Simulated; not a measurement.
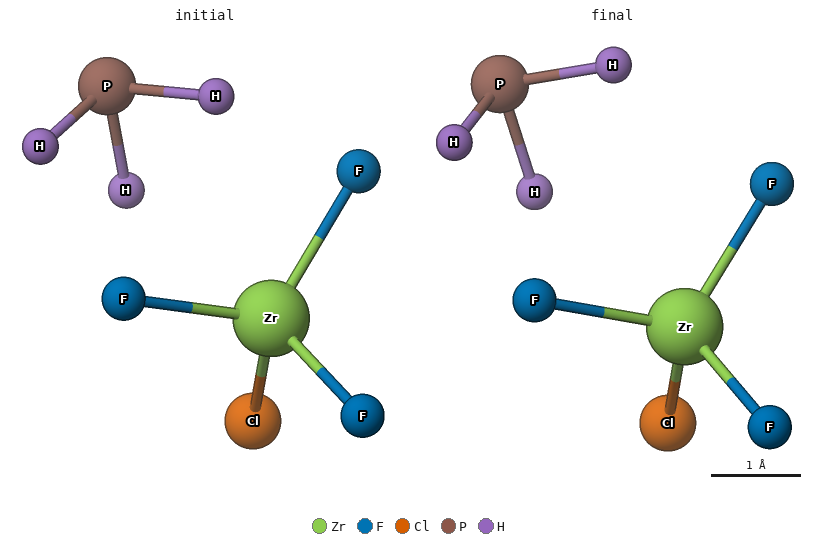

The structure of ZrPH$_{3}$ClF$_{3}$ before (left) and after (right) a relaxation, at one scale.

Style: ball-and-stick. Shown from a free direction.

The run was meant to prepare an end point of a later path (reaction) calculation, from a guessed geometry; whether the relaxed structure still is that end point isn't judged here.

Method: RKS B3LYP-D4/def2-SVP. Settings: no spin polarisation; force threshold 0.03 eV/Å; at most 50 steps.

> What changed between the two?

The atom that moves furthest after the best rigid fit is an H atom (0.43 Å). By element the largest moves are H 0.43 Å, P 0.20 Å, F 0.17 Å, Zr 0.12 Å, Cl 0.08 Å. Some distances before and after: H–Zr 2.879 → 3.426 Å, F–Zr 1.948 → 1.902 Å, H–P 1.425 → 1.430 Å. After 8 accepted moves (10 points after the start) the energy has fallen by 0.069 eV. Largest force component: 0.96 eV/Å at the start, 0.017 eV/Å at the end. The line search rejected the trial steps at points 7, 9 of the run, counted from 0. The forces were under the threshold at step 6 (counted from 0), but the run went on from there.

The B3LYP-D4/def2-SVP relaxation behind this (9 atoms in its input) took 18 s (wall time) on 4 threads of Intel Xeon 6975P-C (Granite Rapids), with a peak memory of 0.34 GiB. Launch command: `dft run input.yaml --threads 4 --pin off --max-ram 5120MiB --backend cpu --events-out ev --progress --plain --runs-dir out`. The host was shared, and the program was a development build.
